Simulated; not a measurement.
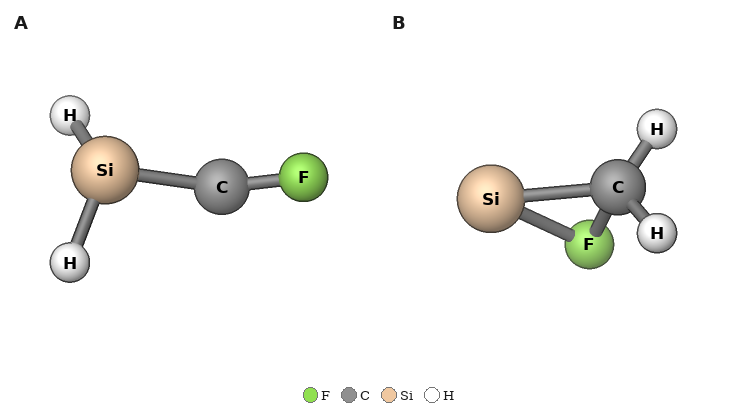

2 stationary structures of one formula. State: charge +1, singlet. Geometries: PBE-D4/def2-SVP. Electronic energies: PBE-D4/def2-SVP, without zero-point energy. No frequency run is at hand to confirm each as a minimum.

> Which is lowest in energy, and by how much?

B is lowest (Cs); A lies 2.407 eV above it (Cs).

Of two timed runs behind this (inputs of 5 atoms), the shorter took 16 s of wall time and the longer 17 s, on 2 threads of Arm Neoverse V1. The hosts were shared with other jobs. The program was a development build.
